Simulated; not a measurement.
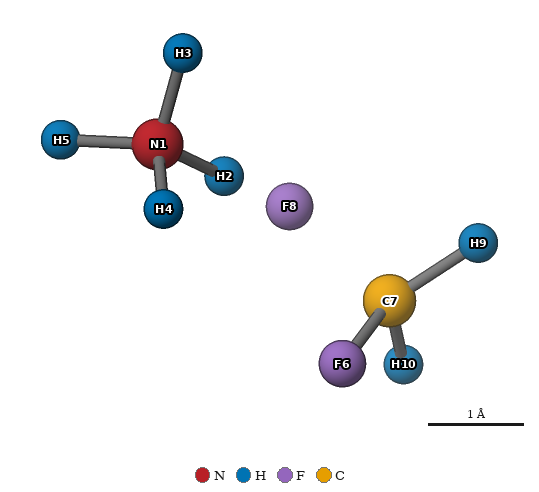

Figure 1. The structure as given in the input (ball-and-stick view, seen at a tilt; atoms are numbered from 1 in the order of the input). Bond lengths as drawn: C–F 1.38 Å, C–H 1.13 to 1.14 Å and H–N 1.06 to 1.20 Å.

Molecular dynamics of CH$_{6}$F$_{2}$N (charge +1) (part 1 of 3)

System: CH$_{6}$F$_{2}$N, charge +1.
Method: RKS revPBE-D4/STO-3G.

One setting was made poor on purpose. It belongs to a series of runs on one base structure; here: dynamics from the start. Figures and captions count atoms from 1; the log counts them from 0 in places.

**Input**
```yaml
crystal:
  periodic: [false, false, false]
  atoms:
    - { symbol: "N", position_ang: [0.055597, 0.095507, -1.599568] }
    - { symbol: H, position_ang: [0.303266, -0.344254, -0.507951] }
    - { symbol: H, position_ang: [0.869289, 0.653567, -1.994192] }
    - { symbol: H, position_ang: [-0.792789, 0.735874, -1.586597] }
    - { symbol: H, position_ang: [-0.150367, -0.686355, -2.289117] }
    - { symbol: F, position_ang: [-1.190676, 0.547821, 1.138193] }
    - { symbol: C, position_ang: [-0.072017, -0.048227, 1.693171] }
    - { symbol: F, position_ang: [0.586356, -0.853205, 0.60054] }
    - { symbol: H, position_ang: [0.704914, 0.705013, 2.042791] }
    - { symbol: H, position_ang: [-0.313374, -0.805742, 2.502829] }
total_charge: 1
basis:
  gaussian: { orbitals: STO-3G }
hamiltonian:
  xc: revpbe
  dispersion: d4
md:
  timestep: 4.0
  n_steps: 40
  ensemble: nvt_langevin
  temperature: 700.0
  initial_velocities: maxwell_boltzmann
  seed: 917350
  friction: 0.005
scf:
  lower_state_search: "off"
```

Hardware: 1 thread of Arm Neoverse V1, 24 GiB of memory available, shared host.

Command:
```bash
dft run input.yaml --threads 1 --pin off --max-ram 2048MiB --backend cpu --events-out ev --progress --plain --runs-dir out
```

**Log**
```
Engine: dft, aarch64-unknown-linux-gnu
Functional definition: revPBE
  parameter kappa = 1.245
  parameter beta = 0.06672455060314922
  exchange = pbe_x(kappa = kappa, mu = beta*pi^2/3)
  correlation = pbe_c(beta = beta)
these checks for a lower state are left out or cut short: stability, starts, cluster_reference, orbital_swaps, neighbouring_geometries, increment
387 factors; integrals over basis functions are off by at most 8.0e-6 eV
mean field evaluation 1: about -7938.8664 eV, gradient 2.0e1 eV
mean field evaluation 2: about -7937.1350 eV, gradient 3.4e1 eV
mean field evaluation 4: about -7940.2390 eV, gradient 1.5e0 eV
mean field evaluation 8: about -7940.1379 eV, gradient 1.4e-1 eV
mean field -7940.13794726 eV, -291.7946875431 hartree, gradient 2.9e-6 eV, S^2 0.000000; 0 other end points of the search recorded, 0 dependent functions left out
the calculation of the forces begins
reference -7940.13797700 eV, -291.7946886361 hartree; 18, 18 occupied and 8, 8 virtual orbitals, 387 factors
md step     0: t =     0.00 fs  T =   630.0 K  F+E_penalty+E_count = -7940.44735582 eV  E_kin = 0.814338 eV  (13 SCF iters)
these checks for a lower state are left out or cut short: stability, starts, cluster_reference, orbital_swaps, neighbouring_geometries, increment
387 factors; integrals over basis functions are off by at most 1.3e-5 eV
mean field evaluation 16: about -7938.4499 eV, gradient 8.2e0 eV
mean field -7938.65293084 eV, -291.7401141960 hartree, gradient 8.4e-6 eV, S^2 0.000000; 0 other end points of the search recorded, 0 dependent functions left out
[... from here on the field's lines of each further geometry are left out, up to the last ...]
md step     1: t =     4.00 fs  T =   620.5 K  F+E_penalty+E_count = -7938.96285715 eV  E_kin = 0.802021 eV  (19 SCF iters, 11 dispersion substeps)
md step     2: t =     8.00 fs  T = 74753.1 K  F+E_penalty+E_count = -7923.88235325 eV  E_kin = 96.625919 eV  (32 SCF iters, 11 dispersion substeps)
md step     3: t =    12.00 fs  T = 330609.8 K  F+E_penalty+E_count = -7916.09118351 eV  E_kin = 427.346206 eV  (51 SCF iters, 105 dispersion substeps)
md step     4: t =    16.00 fs  T = 337326.3 K  F+E_penalty+E_count = -7907.36319087 eV  E_kin = 436.027980 eV  (128 SCF iters, 187 dispersion substeps)
md step     5: t =    20.00 fs  T = 547454.1 K  F+E_penalty+E_count = -7886.58896962 eV  E_kin = 707.639139 eV  (318 SCF iters, 185 dispersion substeps)
md step     6: t =    24.00 fs  T = 1248908.2 K  F+E_penalty+E_count = -7901.24132913 eV  E_kin = 1614.338738 eV  (429 SCF iters, 145 dispersion substeps)
md step     7: t =    28.00 fs  T = 1198453.2 K  F+E_penalty+E_count = -7888.72542102 eV  E_kin = 1549.120533 eV  (916 SCF iters, 239 dispersion substeps)
md step     8: t =    32.00 fs  T = 1150217.8 K  F+E_penalty+E_count = -7887.08790223 eV  E_kin = 1486.771563 eV  (823 SCF iters, 239 dispersion substeps)
md step     9: t =    36.00 fs  T = 1106528.5 K  F+E_penalty+E_count = -7887.33387352 eV  E_kin = 1430.298745 eV  (2786 SCF iters, 239 dispersion substeps)
md step    10: t =    40.00 fs  T = 1062152.6 K  F+E_penalty+E_count = -7887.94598087 eV  E_kin = 1372.938392 eV  (297 SCF iters, 239 dispersion substeps)
md step    11: t =    44.00 fs  T = 1020904.9 K  F+E_penalty+E_count = -7889.33422653 eV  E_kin = 1319.621708 eV  (192 SCF iters, 239 dispersion substeps)
md step    12: t =    48.00 fs  T = 983988.5 K  F+E_penalty+E_count = -7891.36273229 eV  E_kin = 1271.903514 eV  (100 SCF iters, 239 dispersion substeps)
md step    13: t =    52.00 fs  T = 942282.8 K  F+E_penalty+E_count = -7886.23010270 eV  E_kin = 1217.994711 eV  (142 SCF iters, 239 dispersion substeps)
md step    14: t =    56.00 fs  T = 909500.6 K  F+E_penalty+E_count = -7891.29052087 eV  E_kin = 1175.620490 eV  (64 SCF iters, 239 dispersion substeps)
md step    15: t =    60.00 fs  T = 874499.8 K  F+E_penalty+E_count = -7889.19241733 eV  E_kin = 1130.378414 eV  (49 SCF iters, 239 dispersion substeps)
md step    16: t =    64.00 fs  T = 839632.8 K  F+E_penalty+E_count = -7887.92568615 eV  E_kin = 1085.309320 eV  (167 SCF iters, 239 dispersion substeps)
md step    17: t =    68.00 fs  T = 806813.3 K  F+E_penalty+E_count = -7887.40837471 eV  E_kin = 1042.886814 eV  (72 SCF iters, 239 dispersion substeps)
md step    18: t =    72.00 fs  T = 771153.1 K  F+E_penalty+E_count = -7887.17794858 eV  E_kin = 996.792509 eV  (245 SCF iters, 239 dispersion substeps)
md step    19: t =    76.00 fs  T = 741363.9 K  F+E_penalty+E_count = -7887.08123100 eV  E_kin = 958.286966 eV  (42 SCF iters, 239 dispersion substeps)
md step    20: t =    80.00 fs  T = 712944.9 K  F+E_penalty+E_count = -7887.05865449 eV  E_kin = 921.552630 eV  (55 SCF iters, 239 dispersion substeps)
md step    21: t =    84.00 fs  T = 688053.2 K  F+E_penalty+E_count = -7887.11621824 eV  E_kin = 889.377567 eV  (45 SCF iters, 239 dispersion substeps)
md step    22: t =    88.00 fs  T = 659273.7 K  F+E_penalty+E_count = -7887.28815966 eV  E_kin = 852.177238 eV  (55 SCF iters, 239 dispersion substeps)
md step    23: t =    92.00 fs  T = 633666.1 K  F+E_penalty+E_count = -7887.63224292 eV  E_kin = 819.076849 eV  (59 SCF iters, 239 dispersion substeps)
md step    24: t =    96.00 fs  T = 611781.5 K  F+E_penalty+E_count = -7888.41871524 eV  E_kin = 790.788797 eV  (131 SCF iters, 239 dispersion substeps)
md step    25: t =   100.00 fs  T = 588947.9 K  F+E_penalty+E_count = -7890.16383455 eV  E_kin = 761.274052 eV  (56 SCF iters, 239 dispersion substeps)
md step    26: t =   104.00 fs  T = 567086.1 K  F+E_penalty+E_count = -7891.48239410 eV  E_kin = 733.015516 eV  (82 SCF iters, 239 dispersion substeps)
md step    27: t =   108.00 fs  T = 544248.0 K  F+E_penalty+E_count = -7884.23887084 eV  E_kin = 703.494967 eV  (55 SCF iters, 239 dispersion substeps)
md step    28: t =   112.00 fs  T = 532149.6 K  F+E_penalty+E_count = -7889.57457718 eV  E_kin = 687.856585 eV  (69 SCF iters, 239 dispersion substeps)
md step    29: t =   116.00 fs  T = 507935.1 K  F+E_penalty+E_count = -7887.00364854 eV  E_kin = 656.556891 eV  (118 SCF iters, 239 dispersion substeps)
md step    30: t =   120.00 fs  T = 486780.7 K  F+E_penalty+E_count = -7886.55746753 eV  E_kin = 629.212716 eV  (306 SCF iters, 239 dispersion substeps)
md step    31: t =   124.00 fs  T = 466147.1 K  F+E_penalty+E_count = -7886.49280772 eV  E_kin = 602.541693 eV  (61 SCF iters, 239 dispersion substeps)
md step    32: t =   128.00 fs  T = 444699.0 K  F+E_penalty+E_count = -7886.48771622 eV  E_kin = 574.817875 eV  (49 SCF iters, 239 dispersion substeps)
md step    33: t =   132.00 fs  T = 427112.1 K  F+E_penalty+E_count = -7886.48961418 eV  E_kin = 552.085109 eV  (174 SCF iters)
md step    34: t =   136.00 fs  T = 410580.9 K  F+E_penalty+E_count = -7886.49221409 eV  E_kin = 530.716860 eV  (158 SCF iters)
md step    35: t =   140.00 fs  T = 392949.9 K  F+E_penalty+E_count = -7886.49485782 eV  E_kin = 507.926980 eV  (175 SCF iters)
md step    36: t =   144.00 fs  T = 377516.9 K  F+E_penalty+E_count = -7886.49742560 eV  E_kin = 487.978342 eV  (212 SCF iters)
md step    37: t =   148.00 fs  T = 363241.0 K  F+E_penalty+E_count = -7886.49984532 eV  E_kin = 469.525308 eV  (209 SCF iters)
md step    38: t =   152.00 fs  T = 348358.4 K  F+E_penalty+E_count = -7886.50209766 eV  E_kin = 450.288076 eV  (208 SCF iters)
the calculation of the forces begins
reference -7886.50423198 eV, -289.8236848608 hartree; 18, 18 occupied and 8, 8 virtual orbitals, 306 factors
md step    39: t =   156.00 fs  T = 332843.8 K  F+E_penalty+E_count = -7886.50419643 eV  E_kin = 430.233944 eV  (204 SCF iters)
these checks for a lower state are left out or cut short: stability, starts, cluster_reference, orbital_swaps, neighbouring_geometries, increment
306 factors; integrals over basis functions are off by at most 1.2e-6 eV
mean field -7886.50613775 eV, -289.8237548966 hartree, gradient 3.6e-6 eV, S^2 0.000000; 0 other end points of the search recorded, 0 dependent functions left out
the calculation of the forces begins
reference -7886.50621252 eV, -289.8237576443 hartree; 18, 18 occupied and 8, 8 virtual orbitals, 306 factors
md step    40: t =   160.00 fs  T = 319179.8 K  F+E_penalty+E_count = -7886.50616487 eV  E_kin = 412.571870 eV  (107 SCF iters)
```

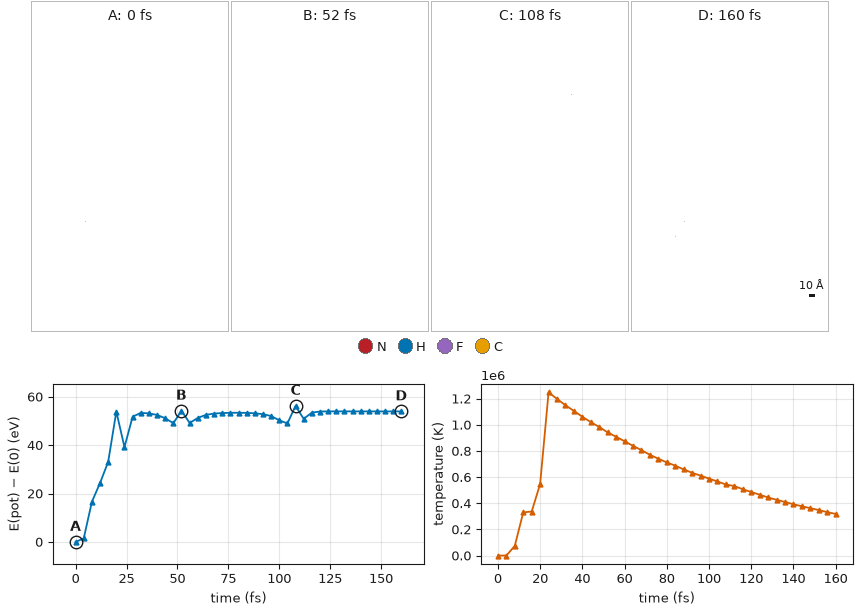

Figure 2. Frames of the molecular dynamics (ball-and-stick, seen at a tilt) above the curves, on which the letters mark them. The trajectory kept here has 41 frames over 160 fs. The temperature starts at 630 K, ranges from 620 to 1248908 K and averages 495976 K over the second half. The potential energy ends 53.941 eV above its first value. After an unweighted best fit of the last frame on the first, the root-mean-square displacement is 173.39 Å, and H9 has moved furthest (432.64 Å).

```
Total energy: -7886.50623964 eV, -289.8237586407 hartree
Atom 0 at     7.498399   -15.127311    -4.969640 Å, force     0.000436    -0.000373     0.000075 eV/Å
Atom 1 at   -19.750866   -60.103258    41.245870 Å, force    -0.000050    -0.000309     0.000314 eV/Å
Atom 2 at    85.235332    24.247219   -23.052075 Å, force     0.000074     0.000027    -0.000011 eV/Å
Atom 3 at  -175.934157   213.604604    36.492388 Å, force    -0.000008     0.000010     0.000002 eV/Å
Atom 4 at   -18.055875     7.717247   -26.459052 Å, force    -0.000006     0.000803     0.000011 eV/Å
Atom 5 at    -4.207066     1.755373     3.635258 Å, force    -0.000376     0.000202     0.000417 eV/Å
Atom 6 at   -20.721189   -11.695018   -30.452457 Å, force    -0.000451    -0.000722    -0.000613 eV/Å
Atom 7 at     2.503986     1.034643    -0.802038 Å, force     0.000381     0.000228    -0.000076 eV/Å
Atom 8 at   282.331033   154.889405   353.420370 Å, force     0.000003     0.000002     0.000004 eV/Å
Atom 9 at   -18.140699   -47.590709    28.702607 Å, force    -0.000004     0.000130    -0.000122 eV/Å
Dipole moment:     7.493880    20.140697    24.837201 e Å
Checks for a lower state left out: stability, starts, cluster_reference, orbital_swaps, neighbouring_geometries, increment
```

**Trajectory as extended XYZ (Å, eV, eV/Å), 41 frames, from step=0 to step=40**
```
10
Properties=species:S:1:pos:R:3:forces:R:3 step=0 time_fs=0.0 energy=-7940.44736 temperature=630.0
N     0.0556    0.0955   -1.5996   -0.0036   0.0067  -0.0036
H     0.3033   -0.3443   -0.5080    0.0019  -0.0022   0.0050
H     0.8693    0.6536   -1.9942   -0.0041  -0.0038   0.0018
H    -0.7928    0.7359   -1.5866    0.0063  -0.0043   0.0001
H    -0.1504   -0.6864   -2.2891    0.0008   0.0019   0.0017
F    -1.1907    0.5478    1.1382   -0.0010   0.0002   0.0005
C    -0.0720   -0.0482    1.6932    0.0043  -0.0005   0.0083
F     0.5864   -0.8532    0.6005   -0.0008   0.0014  -0.0033
H     0.7049    0.7050    2.0428   -0.0056  -0.0049  -0.0029
H    -0.3134   -0.8057    2.5028    0.0018   0.0057  -0.0077
10
Properties=species:S:1:pos:R:3:forces:R:3 step=1 time_fs=4.0 energy=-7938.96286 temperature=620.5
N     0.0682    0.0879   -1.6438   -1.1674   4.5068   5.6128
H     0.2049   -0.4227   -0.3476   -0.2158   1.1655  -4.3113
H     1.0513    0.5707   -1.9062   -2.6885  -0.5955  -0.0096
H    -0.8894    0.8370   -1.4610    4.1620  -2.1709  -1.3251
H    -0.2521   -0.5696   -2.3289   -0.5413  -2.0215  -2.4396
F    -1.1883    0.5488    1.1597   -0.2160  -0.0389   0.0205
C    -0.0865   -0.0708    1.6829    1.5844   1.9756   1.1294
F     0.5769   -0.8323    0.5885    0.8774  -1.3647   1.2916
H     0.7323    0.6158    2.1403   -0.5576   0.2272  -1.0136
H    -0.1881   -0.7999    2.4813   -1.2373  -1.6834   1.0448
10
Properties=species:S:1:pos:R:3:forces:R:3 step=2 time_fs=8.0 energy=-7923.88235 temperature=74753.1
N     0.0626    0.1288   -1.6321   22.6073 -56.5323 -20.7243
H     0.0641   -0.3315   -0.8746    1.2010  -8.6047  13.3325
H     0.8111    0.3997   -1.8206   21.3316   7.1385  -5.7141
H    -0.3551    0.6242   -1.5299  -46.4966  54.4422   9.8001
H    -0.4190   -0.7442   -2.7511    1.7269   3.3751   4.1038
F    -1.1927    0.5467    1.1743   -0.4436   0.1667   0.0969
C    -0.0794   -0.0726    1.6924   -2.2631  -7.0719   0.4489
F     0.5728   -0.8235    0.5878   -0.7290   0.5799  -0.5650
H     0.6530    0.5430    2.0731    3.1066   3.3294   1.8551
H    -0.2636   -1.0533    2.6023   -0.0412   3.1771  -2.6339
10
Properties=species:S:1:pos:R:3:forces:R:3 step=3 time_fs=12.0 energy=-7916.09118 temperature=330609.8
N     0.2973   -0.4511   -1.8454    6.9341  -0.7275   8.0607
H     0.0858   -1.5504    0.6271   -4.6960  -9.4345  -1.2336
H     3.8044    1.3239   -2.6055   -0.1294  -0.0618   0.0162
H    -6.8821    8.6809   -0.1140   -0.0048   0.0065  -0.0008
H    -0.3286   -0.3959   -2.5408   -6.9077   0.6867  -7.9772
F    -1.2020    0.5439    1.1875    1.6723  -1.1159   0.6756
C    -0.0995   -0.1671    1.7112    3.7239  19.2135  -5.6202
F     0.5613   -0.8124    0.5845    6.5968   6.3949  -2.6629
H     1.0488    0.9754    2.2862   -3.3072  -3.6820  -1.6466
H    -0.3461   -0.8123    2.2908   -3.8818 -11.2800  10.3887
```

Cost: the revPBE-D4/STO-3G dynamics run behind this (10 atoms in its input) took 1.9 min of wall time on one thread of Arm Neoverse V1. The machine was shared, and the program was a development build.
